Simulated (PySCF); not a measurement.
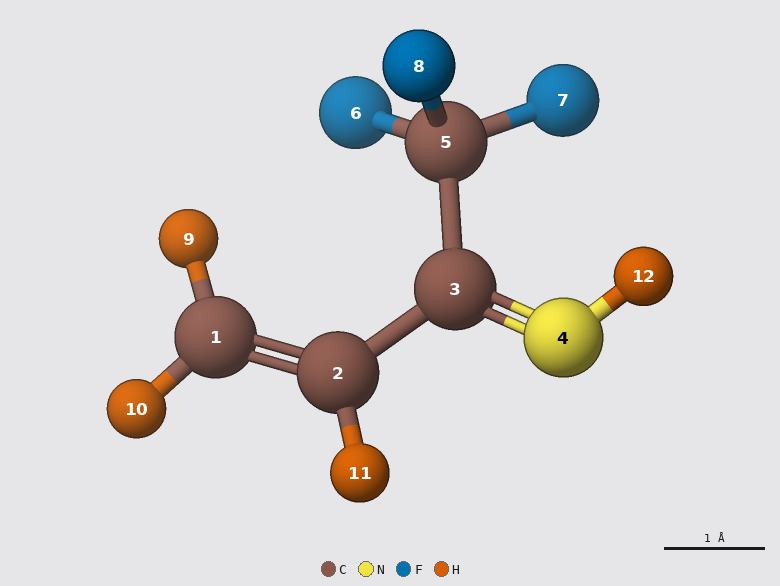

Atoms carry their numbers in the input. Geometry: an image of a reaction path computed with GFN2-xTB, not a minimum.

Give these bond angles: C1–C2–C3, C1–C2–H11, C2–C1–H9, C2–C1–H10, C2–C3–N4, C3–N4–H12, C3–C5–F7, C3–C5–F8, N4–C3–C5, F6–C5–F7, F6–C5–F8, F7–C5–F8.

```csv
angle,degrees
C1–C2–C3,127.1
C1–C2–H11,121.0
C2–C1–H9,123.9
C2–C1–H10,120.4
C2–C3–N4,119.0
C3–N4–H12,117.0
C3–C5–F7,110.3
C3–C5–F8,110.4
N4–C3–C5,120.7
F6–C5–F7,105.9
F6–C5–F8,106.6
F7–C5–F8,106.7
```

Run time: the PBE0/pcSseg-1 NMR shielding run behind this (12 atoms in its input) took 14 s of wall time on one thread of Arm Neoverse V1, with a peak memory of 0.74 GiB. The host was shared, so the time is rough.
